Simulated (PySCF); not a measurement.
# CuH₆O₆ (-3): ligand-field states

What do calculations give for the ligand-field states of CuH₆O₆ (-3)?

Computed with PySCF 2.14.0 and routines of our own; the level stands in each step. Atoms count from 0.

## 1. The starting structure

13 atoms, charge -3, states of the metal's open shell are computed; geometry from: model geometry, bond lengths from ionic radii.

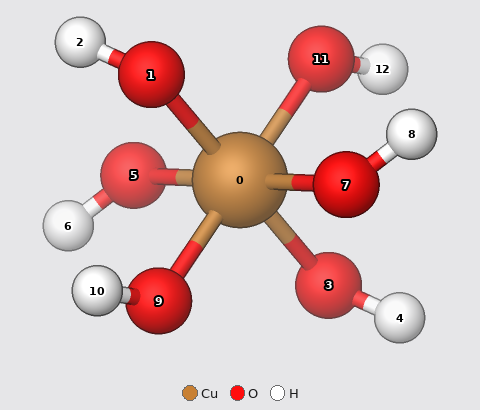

The starting geometry (copper orange, oxygen red, hydrogen white); sticks join atoms by distance alone.

## 2. Ligand-field states: state-averaged CASSCF in water

Job settings and geometry (Å):

```
{"job": {"kind": "lf", "basis": {"metal": "x2c-TZVPall", "ligand": "x2c-SVPall"}, "nevpt": true, "solvent": "water"}, "charge": -3, "metal": "Cu", "open_shell": "d8"}
Cu     0.000000     0.000000     0.000000
O      0.000000     0.000000     1.870000
H      0.800000     0.000000     2.410000
O      0.000000     0.000000    -1.870000
H     -0.800000     0.000000    -2.410000
O      1.870000     0.000000     0.000000
H      2.410000     0.800000     0.000000
O     -1.870000     0.000000     0.000000
H     -2.410000    -0.800000     0.000000
O      0.000000     1.870000     0.000000
H      0.000000     2.410000     0.800000
O     -0.000000    -1.870000     0.000000
H     -0.000000    -2.410000    -0.800000
```

Method: state-averaged CASSCF of the metal d shell, SC-NEVPT2 on the averaged canonical orbitals, state-interaction spin-orbit coupling.

On the command line:

```bash
OMP_NUM_THREADS=1 python lf_run.py task.json out
```

This one command runs all jobs of the session in turn.

The program printed:

```text
basis functions 162, electrons 86, active (8e, 5o)
stage 1: DIIS on the effective Fock matrix, level shift 0.30
cycle   1  E = -2098.0609226757  dE = -2.098e+03  max|g| = 4.243e+00
cycle   2  E = -2103.2412296474  dE = -5.180e+00  max|g| = 2.449e+00
cycle   3  E = -2104.6731866620  dE = -1.432e+00  max|g| = 2.020e+00
cycle   4  E = -2105.2891659907  dE = -6.160e-01  max|g| = 3.666e-01
cycle   5  E = -2105.5910791543  dE = -3.019e-01  max|g| = 2.415e-01
cycle   6  E = -2105.7688322846  dE = -1.778e-01  max|g| = 1.426e-01
cycle   7  E = -2105.7941260273  dE = -2.529e-02  max|g| = 1.806e-01
cycle   8  E = -2105.6158770710  dE =  1.782e-01  max|g| = 1.392e-01
cycle   9  E = -2105.3840044583  dE =  2.319e-01  max|g| = 3.204e-01
cycle  10  E = -2105.1856524707  dE =  1.984e-01  max|g| = 5.352e-01
cycle  11  E = -2104.8554170230  dE =  3.302e-01  max|g| = 9.190e-01
cycle  12  E = -2104.6938425642  dE =  1.616e-01  max|g| = 1.076e+00
cycle  13  E = -2104.7061791051  dE = -1.234e-02  max|g| = 1.041e+00
cycle  14  E = -2104.8365308586  dE = -1.304e-01  max|g| = 8.964e-01
cycle  15  E = -2104.9111588755  dE = -7.463e-02  max|g| = 8.074e-01
stage 2: quasi-Newton rotations from the point of smallest gradient
cycle  17  E = -2105.7392026107  dE = -1.233e-01  max|g| = 1.567e-01
cycle  18  E = -2105.8099912288  dE = -7.079e-02  max|g| = 6.122e-02
cycle  20  E = -2105.8179105730  dE = -7.919e-03  max|g| = 4.435e-02
cycle  21  E = -2105.8184291741  dE = -5.186e-04  max|g| = 2.786e-02
cycle  22  E = -2105.8190099832  dE = -5.808e-04  max|g| = 1.513e-03
cycle  23  E = -2105.8190148606  dE = -4.877e-06  max|g| = 2.928e-04
cycle  24  E = -2105.8190156180  dE = -7.574e-07  max|g| = 1.565e-04
cycle  25  E = -2105.8190156960  dE = -7.800e-08  max|g| = 6.040e-05
cycle  26  E = -2105.8190157107  dE = -1.469e-08  max|g| = 2.030e-05
cycle  27  E = -2105.8190157120  dE = -1.344e-09  max|g| = 5.018e-06
converged average energy = -2105.8190157120

 mult deg   label        CASSCF/cm-1   NEVPT2/cm-1
   3   1   3Ag                 0.0           0.0
   1   2   1Eg             18075.4       15856.6
   3   2   3Eg             12929.7       21434.4
   3   1   3Ag             13125.6       21638.9
   1   1   1Ag             30425.6       29731.9
   3   1   3Ag             20854.2       31660.7
   3   2   3Eg             21909.3       33499.1
   1   2   1Eg             31100.4       37662.3
   1   1   1Ag             31896.1       37751.5
   1   2   1Eg             37644.6       43608.2
   1   1   1Ag             37858.2       43844.9
   3   2   3Eg             36899.8       47019.4
   3   1   3Ag             38667.3       49620.6
   1   1   1Ag             49775.3       63130.5
   1   2   1Eg             49607.2       63175.1
   1   2   1Eg             50784.4       64375.9
   1   1   1Ag             83594.0       87707.0

spin-orbit levels / cm-1
      0.00  x1  3Ag 1.00
      3.02  x2  3Ag 1.00
  15710.46  x2  1Eg 0.97
  21235.82  x2  3Eg 0.96
  21373.37  x2  3Eg 0.72 3Ag 0.25
  21390.04  x1  3Ag 0.54 3Eg 0.45
  21725.67  x1  3Eg 0.99
  21813.80  x2  3Ag 0.70 3Eg 0.29
  22019.71  x1  3Eg 0.55 3Ag 0.45
  29442.06  x1  1Ag 0.85 3Ag 0.09 3Eg 0.05
  31688.99  x2  3Ag 0.92 3Eg 0.07
  31774.39  x1  3Ag 0.78 1Ag 0.13 3Eg 0.08
  33103.06  x1  3Eg 0.99
  33389.06  x1  3Eg 0.85 3Ag 0.12
  33763.13  x2  3Eg 0.93 3Ag 0.06
  34118.90  x2  3Eg 0.98
  37623.87  x2  1Eg 0.98
  37774.46  x1  1Ag 0.98
  43724.42  x2  1Eg 0.99
  43957.15  x1  1Ag 0.99
  46965.27  x2  3Eg 0.99
  47153.13  x2  3Eg 0.98
  47336.32  x1  3Eg 0.98
  47380.53  x1  3Eg 0.99
  49769.79  x2  3Ag 0.99
  49796.93  x1  3Ag 0.98
  63257.03  x1  1Ag 1.00
  63306.25  x2  1Eg 1.00
  64495.30  x2  1Eg 1.00
  87886.94  x1  1Ag 1.00
```

Wall time 14 s (1 thread of Arm Neoverse V1, shared host); peak memory 0.42 GiB.

In short:

| quantity | value |
| --- | --- |
| spin-orbit constant ζ | 835 cm⁻¹ |

Powder susceptibility:

| T (K) | χT (cm³ K/mol) | μ(eff) |
| --- | --- | --- |
| 2 | 0.858 | 2.62 |
| 5 | 1.082 | 2.94 |
| 10 | 1.120 | 2.99 |
| 20 | 1.130 | 3.01 |
| 30 | 1.132 | 3.01 |
| 50 | 1.135 | 3.01 |
| 75 | 1.137 | 3.02 |
| 100 | 1.138 | 3.02 |
| 150 | 1.142 | 3.02 |
| 200 | 1.145 | 3.03 |
| 250 | 1.149 | 3.03 |
| 300 | 1.152 | 3.04 |

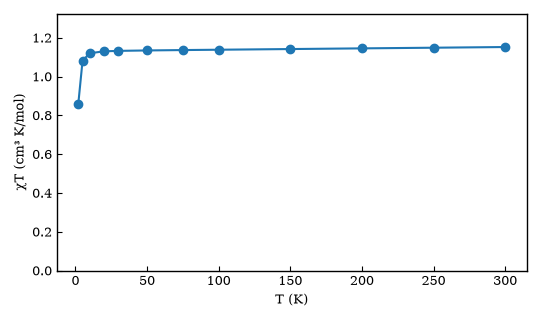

χT against temperature.

## 3. Ligand-field states: state-averaged CASSCF (axial bond length × 0.9) in water

Job settings and geometry (Å):

```
{"job": {"kind": "lf", "basis": {"metal": "x2c-TZVPall", "ligand": "x2c-SVPall"}, "nevpt": true, "solvent": "water", "reuse": true}, "charge": -3, "metal": "Cu", "open_shell": "d8"}
Cu     0.000000     0.000000     0.000000
O      0.000000     0.000000     1.683000
H      0.800000     0.000000     2.223000
O      0.000000     0.000000    -1.683000
H     -0.800000     0.000000    -2.223000
O      1.870000     0.000000     0.000000
H      2.410000     0.800000     0.000000
O     -1.870000     0.000000     0.000000
H     -2.410000    -0.800000     0.000000
O      0.000000     1.870000     0.000000
H      0.000000     2.410000     0.800000
O     -0.000000    -1.870000     0.000000
H     -0.000000    -2.410000    -0.800000
```

Level: state-averaged CASSCF of the metal d shell, SC-NEVPT2 on the averaged canonical orbitals, state-interaction spin-orbit coupling.

The program printed:

```text
basis functions 162, electrons 86, active (8e, 5o)
start from the orbitals of the previous structure
stage 1: DIIS on the effective Fock matrix, level shift 0.30
cycle   1  E = -2102.1065039607  dE = -2.102e+03  max|g| = 3.780e+00
cycle   2  E = -2105.4035404574  dE = -3.297e+00  max|g| = 3.937e-01
cycle   3  E = -2105.6384859507  dE = -2.349e-01  max|g| = 4.578e-01
cycle   4  E = -2105.6540878771  dE = -1.560e-02  max|g| = 1.173e-01
cycle   5  E = -2105.7197975290  dE = -6.571e-02  max|g| = 1.021e-01
cycle   6  E = -2105.6548865765  dE =  6.491e-02  max|g| = 1.216e-01
cycle   7  E = -2105.5668085894  dE =  8.808e-02  max|g| = 1.534e-01
cycle   8  E = -2105.4939182155  dE =  7.289e-02  max|g| = 2.134e-01
cycle   9  E = -2105.4345915339  dE =  5.933e-02  max|g| = 2.844e-01
cycle  10  E = -2105.3867738446  dE =  4.782e-02  max|g| = 3.111e-01
cycle  11  E = -2105.3497264623  dE =  3.705e-02  max|g| = 3.422e-01
cycle  12  E = -2105.3075483466  dE =  4.218e-02  max|g| = 3.803e-01
cycle  13  E = -2105.2932032415  dE =  1.435e-02  max|g| = 4.086e-01
cycle  14  E = -2105.2694513056  dE =  2.375e-02  max|g| = 4.006e-01
cycle  15  E = -2105.2524314811  dE =  1.702e-02  max|g| = 4.188e-01
stage 2: quasi-Newton rotations from the point of smallest gradient
cycle  17  E = -2105.7354470508  dE = -1.565e-02  max|g| = 8.747e-02
cycle  18  E = -2105.7422937762  dE = -6.847e-03  max|g| = 8.007e-03
cycle  19  E = -2105.7428442868  dE = -5.505e-04  max|g| = 5.685e-03
cycle  20  E = -2105.7429004475  dE = -5.616e-05  max|g| = 8.427e-04
cycle  21  E = -2105.7429035202  dE = -3.073e-06  max|g| = 4.692e-04
cycle  22  E = -2105.7429043049  dE = -7.847e-07  max|g| = 2.086e-04
cycle  23  E = -2105.7429044086  dE = -1.037e-07  max|g| = 5.894e-05
cycle  24  E = -2105.7429044199  dE = -1.131e-08  max|g| = 2.511e-05
cycle  25  E = -2105.7429044218  dE = -1.817e-09  max|g| = 6.910e-06
converged average energy = -2105.7429044218

 mult deg   label        CASSCF/cm-1   NEVPT2/cm-1
   3   1   3Ag                 0.0           0.0
   1   1   1Ag             14071.8        9396.5
   1   1   1Ag             17526.5       15225.5
   3   1   3Ag             12522.8       20708.0
   3   1   3Ag             15293.6       21949.7
   3   1   3Ag             16470.5       24976.8
   3   1   3Ag             24241.6       33208.4
   1   1   1Ag             34837.7       34967.9
   1   1   1Ag             31806.4       35694.7
   3   1   3Ag             25284.0       35726.6
   1   1   1Ag             30197.7       36259.6
   1   1   1Ag             33105.6       38732.6
   3   1   3Ag             28041.6       40860.2
   1   1   1Ag             39303.4       45036.7
   1   1   1Ag             40960.9       48352.6
   3   1   3Ag             40629.7       51979.3
   3   1   3Ag             41698.0       53693.4
   1   1   1Ag             46125.9       53739.5
   3   1   3Ag             44000.1       54248.9
   1   1   1Ag             52965.0       65100.7
   1   1   1Ag             53623.9       66366.5
   1   1   1Ag             55108.5       68042.0
   1   1   1Ag             56635.8       71093.6
   1   1   1Ag             56920.9       71325.9
   1   1   1Ag             87660.1       92243.6

spin-orbit levels / cm-1
      0.00  x1  3Ag 1.00
      2.41  x1  3Ag 1.00
      4.74  x1  3Ag 1.00
   9355.89  x1  1Ag 0.99
  15114.61  x1  1Ag 0.98
  20620.70  x1  3Ag 0.90 3Ag 0.09
  20642.76  x1  3Ag 0.87 3Ag 0.10
  20716.87  x1  3Ag 0.98
  21992.22  x1  3Ag 0.99
  22133.98  x1  3Ag 0.90 3Ag 0.09
  22149.93  x1  3Ag 0.89 3Ag 0.10
  25039.11  x1  3Ag 0.99
  25050.43  x1  3Ag 0.98
  25072.39  x1  3Ag 0.98
  32928.45  x1  3Ag 0.84 3Ag 0.09 1Ag 0.06
  33047.71  x1  3Ag 0.91 3Ag 0.09
  33289.65  x1  3Ag 0.99
  34966.49  x1  1Ag 0.85 3Ag 0.09 3Ag 0.03
  35582.72  x1  1Ag 0.63 3Ag 0.35
  35909.04  x1  3Ag 0.66 1Ag 0.26 3Ag 0.05
  35949.79  x1  3Ag 0.63 1Ag 0.34
  36139.93  x1  3Ag 0.86 3Ag 0.07 1Ag 0.04
  36443.69  x1  1Ag 0.69 3Ag 0.26
  38692.79  x1  1Ag 0.95 3Ag 0.04
  41004.98  x1  3Ag 0.98
  41047.46  x1  3Ag 0.96
  41084.62  x1  3Ag 0.96
  45027.49  x1  1Ag 0.98
  48268.74  x1  1Ag 0.96
  52047.21  x1  3Ag 0.98
```

Run time: 11 s. Hardware: 1 thread of Arm Neoverse V1, shared host; peak memory 0.42 GiB.

Warnings kept with the result: strongly covalent, metal-shell active space is small for this complex.

From this job:

| quantity | value |
| --- | --- |
| spin-orbit constant ζ | 827 cm⁻¹ |

Powder susceptibility:

| T (K) | χT (cm³ K/mol) | μ(eff) |
| --- | --- | --- |
| 2 | 0.787 | 2.51 |
| 20 | 1.115 | 2.99 |
| 100 | 1.124 | 3.00 |
| 300 | 1.137 | 3.02 |

## 4. Ligand-field states: state-averaged CASSCF (axial bond length × 0.95) in water

The job, as its differences from that of step 3:

```diff
@@ -2,6 +2,6 @@
 Cu     0.000000     0.000000     0.000000
-O      0.000000     0.000000     1.683000
-H      0.800000     0.000000     2.223000
-O      0.000000     0.000000    -1.683000
-H     -0.800000     0.000000    -2.223000
+O      0.000000     0.000000     1.776500
+H      0.800000     0.000000     2.316500
+O      0.000000     0.000000    -1.776500
+H     -0.800000     0.000000    -2.316500
 O      1.870000     0.000000     0.000000
```

Level: state-averaged CASSCF of the metal d shell, SC-NEVPT2 on the averaged canonical orbitals, state-interaction spin-orbit coupling.

The program printed:

```text
basis functions 162, electrons 86, active (8e, 5o)
start from the orbitals of the previous structure
stage 1: DIIS on the effective Fock matrix, level shift 0.30
cycle   1  E = -2104.3972472607  dE = -2.104e+03  max|g| = 3.372e+00
cycle   2  E = -2105.6142659769  dE = -1.217e+00  max|g| = 2.483e-01
cycle   3  E = -2105.7329982749  dE = -1.187e-01  max|g| = 2.745e-01
cycle   4  E = -2105.7231411576  dE =  9.857e-03  max|g| = 9.166e-02
cycle   5  E = -2105.7671516953  dE = -4.401e-02  max|g| = 6.042e-02
cycle   6  E = -2105.7347866496  dE =  3.237e-02  max|g| = 8.118e-02
cycle   7  E = -2105.6568979531  dE =  7.789e-02  max|g| = 1.001e-01
cycle   8  E = -2105.5767503838  dE =  8.015e-02  max|g| = 1.619e-01
cycle   9  E = -2105.4941877399  dE =  8.256e-02  max|g| = 2.398e-01
cycle  10  E = -2105.3851851831  dE =  1.090e-01  max|g| = 3.258e-01
cycle  11  E = -2105.3136215379  dE =  7.156e-02  max|g| = 3.777e-01
cycle  12  E = -2105.3293786387  dE = -1.576e-02  max|g| = 3.841e-01
cycle  13  E = -2105.3435700590  dE = -1.419e-02  max|g| = 3.540e-01
cycle  14  E = -2105.3550757643  dE = -1.151e-02  max|g| = 3.427e-01
cycle  15  E = -2105.3751841903  dE = -2.011e-02  max|g| = 3.252e-01
stage 2: quasi-Newton rotations from the point of smallest gradient
cycle  17  E = -2105.7882232627  dE = -2.107e-02  max|g| = 3.939e-02
cycle  18  E = -2105.7901454909  dE = -1.922e-03  max|g| = 2.482e-02
cycle  19  E = -2105.7909717533  dE = -8.263e-04  max|g| = 3.264e-03
cycle  20  E = -2105.7909937332  dE = -2.198e-05  max|g| = 6.776e-04
cycle  21  E = -2105.7909973464  dE = -3.613e-06  max|g| = 1.837e-04
cycle  22  E = -2105.7909975690  dE = -2.226e-07  max|g| = 7.864e-05
cycle  23  E = -2105.7909976183  dE = -4.934e-08  max|g| = 2.764e-05
cycle  24  E = -2105.7909976242  dE = -5.849e-09  max|g| = 1.345e-05
cycle  25  E = -2105.7909976247  dE = -5.334e-10  max|g| = 3.226e-06
converged average energy = -2105.7909976247

 mult deg   label        CASSCF/cm-1   NEVPT2/cm-1
   3   1   3Ag                 0.0           0.0
   1   1   1Ag             17104.3       14044.7
   1   1   1Ag             17854.3       15601.5
   3   1   3Ag             12744.6       21072.3
   3   1   3Ag             14486.7       22553.6
   3   1   3Ag             15007.7       23869.5
   1   1   1Ag             31657.0       31458.6
   3   1   3Ag             22367.9       32514.9
   3   1   3Ag             23187.3       33914.1
   1   1   1Ag             30751.2       36826.6
   3   1   3Ag             24704.7       36995.8
   1   1   1Ag             32438.8       38175.4
   1   1   1Ag             33141.3       39201.0
   1   1   1Ag             37702.0       43379.6
   1   1   1Ag             38445.3       44860.9
   1   1   1Ag             41572.1       48411.5
   3   1   3Ag             38505.8       49466.4
   3   1   3Ag             39099.9       49862.0
   3   1   3Ag             40906.2       51861.3
   1   1   1Ag             51305.0       64523.4
   1   1   1Ag             51765.2       65149.4
   1   1   1Ag             52403.2       66026.8
   1   1   1Ag             53195.5       67152.2
   1   1   1Ag             53492.1       67514.2
   1   1   1Ag             85469.6       89921.9

spin-orbit levels / cm-1
      0.00  x1  3Ag 1.00
      2.19  x1  3Ag 1.00
      3.69  x1  3Ag 1.00
  13958.30  x1  1Ag 0.99
  15476.93  x1  1Ag 0.97
  21040.13  x1  3Ag 0.95 3Ag 0.05
  21071.23  x1  3Ag 0.92 3Ag 0.04
  21077.46  x1  3Ag 0.98
  22593.59  x1  3Ag 0.99
  22661.92  x1  3Ag 0.95 3Ag 0.05
  22677.23  x1  3Ag 0.94 3Ag 0.04
  23897.78  x1  3Ag 0.99
  23933.37  x1  3Ag 0.98
  23945.08  x1  3Ag 0.97
  31114.34  x1  1Ag 0.77 3Ag 0.15 3Ag 0.05
  32387.30  x1  3Ag 0.84 3Ag 0.15
  32594.00  x1  3Ag 0.92 1Ag 0.04
  32644.94  x1  3Ag 0.79 1Ag 0.16 3Ag 0.04
  33970.43  x1  3Ag 0.98
  34251.64  x1  3Ag 0.86 3Ag 0.12
  34328.01  x1  3Ag 0.84 3Ag 0.14
  36761.04  x1  1Ag 0.80 3Ag 0.17
  37038.51  x1  3Ag 0.88 1Ag 0.08
  37095.81  x1  3Ag 0.90 1Ag 0.06
  37268.63  x1  3Ag 0.85 1Ag 0.10
  38289.65  x1  1Ag 0.89 3Ag 0.09
  39277.58  x1  1Ag 0.95 3Ag 0.03
  43458.16  x1  1Ag 0.99
  44914.18  x1  1Ag 0.98
  48486.20  x1  1Ag 0.97
```

It took 12 s on 1 thread of Arm Neoverse V1, shared host; peak memory 0.42 GiB.

From this job:

| quantity | value |
| --- | --- |
| spin-orbit constant ζ | 832 cm⁻¹ |

Powder susceptibility:

| T (K) | χT (cm³ K/mol) | μ(eff) |
| --- | --- | --- |
| 2 | 0.866 | 2.63 |
| 20 | 1.122 | 3.00 |
| 100 | 1.130 | 3.01 |
| 300 | 1.143 | 3.02 |

## 5. Ligand-field states: state-averaged CASSCF (axial bond length × 1.05) in water

The job, as its differences from that of step 4:

```diff
@@ -2,6 +2,6 @@
 Cu     0.000000     0.000000     0.000000
-O      0.000000     0.000000     1.776500
-H      0.800000     0.000000     2.316500
-O      0.000000     0.000000    -1.776500
-H     -0.800000     0.000000    -2.316500
+O      0.000000     0.000000     1.963500
+H      0.800000     0.000000     2.503500
+O      0.000000     0.000000    -1.963500
+H     -0.800000     0.000000    -2.503500
 O      1.870000     0.000000     0.000000
```

With the program's defaults for keys left out, this is: state-averaged CASSCF of the metal d shell, SC-NEVPT2 on the averaged canonical orbitals, state-interaction spin-orbit coupling.

The program printed:

```text
basis functions 162, electrons 86, active (8e, 5o)
start from the orbitals of the previous structure
stage 1: DIIS on the effective Fock matrix, level shift 0.30
cycle   1  E = -2103.6368804644  dE = -2.104e+03  max|g| = 3.747e+00
cycle   2  E = -2105.7026965885  dE = -2.066e+00  max|g| = 3.571e-01
cycle   3  E = -2105.7441992502  dE = -4.150e-02  max|g| = 8.288e-02
cycle   4  E = -2105.7470829121  dE = -2.884e-03  max|g| = 7.395e-02
cycle   5  E = -2105.7500814194  dE = -2.999e-03  max|g| = 6.251e-02
cycle   6  E = -2105.7874582074  dE = -3.738e-02  max|g| = 4.756e-02
cycle   7  E = -2105.7930515165  dE = -5.593e-03  max|g| = 4.365e-02
cycle   8  E = -2105.7968100175  dE = -3.759e-03  max|g| = 5.199e-02
cycle   9  E = -2105.7319138130  dE =  6.490e-02  max|g| = 6.520e-02
cycle  10  E = -2105.6653524215  dE =  6.656e-02  max|g| = 1.098e-01
cycle  11  E = -2105.5643835349  dE =  1.010e-01  max|g| = 1.860e-01
cycle  12  E = -2105.4408314618  dE =  1.236e-01  max|g| = 3.331e-01
cycle  13  E = -2105.3270202453  dE =  1.138e-01  max|g| = 5.305e-01
cycle  14  E = -2105.2758750688  dE =  5.115e-02  max|g| = 5.617e-01
cycle  15  E = -2105.2953640263  dE = -1.949e-02  max|g| = 4.695e-01
stage 2: quasi-Newton rotations from the point of smallest gradient
cycle  17  E = -2105.8293618242  dE = -3.631e-02  max|g| = 3.756e-02
cycle  18  E = -2105.8305052778  dE = -1.143e-03  max|g| = 7.004e-02
cycle  19  E = -2105.8348878689  dE = -4.383e-03  max|g| = 7.880e-03
cycle  20  E = -2105.8349569004  dE = -6.903e-05  max|g| = 1.110e-03
cycle  21  E = -2105.8349648418  dE = -7.941e-06  max|g| = 3.372e-04
cycle  22  E = -2105.8349653847  dE = -5.430e-07  max|g| = 1.411e-04
cycle  23  E = -2105.8349654814  dE = -9.665e-08  max|g| = 4.168e-05
cycle  24  E = -2105.8349654894  dE = -7.988e-09  max|g| = 1.184e-05
cycle  25  E = -2105.8349654905  dE = -1.149e-09  max|g| = 3.950e-06
converged average energy = -2105.8349654905

 mult deg   label        CASSCF/cm-1   NEVPT2/cm-1
   3   1   3Ag                 0.0           0.0
   1   1   1Ag             17209.5       14455.0
   1   1   1Ag             18220.3       16020.5
   3   1   3Ag             10934.9       18681.9
   3   1   3Ag             11310.0       19676.3
   3   1   3Ag             13268.1       21974.0
   3   1   3Ag             18824.5       29002.6
   1   1   1Ag             31022.0       31824.7
   3   1   3Ag             20394.6       32191.9
   3   1   3Ag             20969.1       33348.8
   1   1   1Ag             29013.0       34822.1
   1   1   1Ag             29469.1       35581.7
   1   1   1Ag             31932.0       37660.0
   1   1   1Ag             34460.7       39498.2
   1   1   1Ag             37930.4       44021.8
   3   1   3Ag             34897.1       44991.2
   3   1   3Ag             35843.8       45123.4
   1   1   1Ag             38434.4       45141.6
   3   1   3Ag             37280.8       47518.2
   1   1   1Ag             47190.7       60085.3
   1   1   1Ag             47613.0       60420.2
   1   1   1Ag             48052.4       61450.4
   1   1   1Ag             48832.8       62234.2
   1   1   1Ag             49112.1       62419.7
   1   1   1Ag             82044.0       85659.1

spin-orbit levels / cm-1
      0.00  x1  3Ag 1.00
      3.12  x1  3Ag 1.00
      5.20  x1  3Ag 1.00
  14297.90  x1  1Ag 0.96
  15814.58  x1  1Ag 0.94
  18603.52  x1  3Ag 0.89 3Ag 0.11
  18696.88  x1  3Ag 0.84 3Ag 0.11
  18725.01  x1  3Ag 0.99
  19709.73  x1  3Ag 0.99
  19854.41  x1  3Ag 0.89 3Ag 0.11
  19920.62  x1  3Ag 0.85 3Ag 0.11
  22008.47  x1  3Ag 0.99
  22015.53  x1  3Ag 0.99
  22049.41  x1  3Ag 0.97
  28879.53  x1  3Ag 0.89 3Ag 0.05
  29046.88  x1  3Ag 0.96 3Ag 0.03
  29065.37  x1  3Ag 0.98
  31476.31  x1  1Ag 0.62 3Ag 0.25 3Ag 0.08
  32198.37  x1  3Ag 0.88 3Ag 0.11
  32366.35  x1  3Ag 0.94
  32792.94  x1  3Ag 0.67 1Ag 0.31
  33459.64  x1  3Ag 0.92 1Ag 0.05
  33610.23  x1  3Ag 0.90 3Ag 0.03 1Ag 0.03
  33637.53  x1  3Ag 0.88 3Ag 0.10
  34898.23  x1  1Ag 0.92 3Ag 0.06
  35603.97  x1  1Ag 0.96
  37674.44  x1  1Ag 0.97
  39640.15  x1  1Ag 0.99
  44047.23  x1  1Ag 0.91 3Ag 0.08
  44831.64  x1  3Ag 0.54 1Ag 0.34 3Ag 0.11
```

It took 12 s on 1 thread of Arm Neoverse V1, shared host; peak memory 0.43 GiB.

Key values:

| quantity | value |
| --- | --- |
| spin-orbit constant ζ | 837 cm⁻¹ |

Powder susceptibility:

| T (K) | χT (cm³ K/mol) | μ(eff) |
| --- | --- | --- |
| 2 | 0.727 | 2.41 |
| 20 | 1.137 | 3.02 |
| 100 | 1.149 | 3.03 |
| 300 | 1.164 | 3.05 |

[end of part 1 of 2]
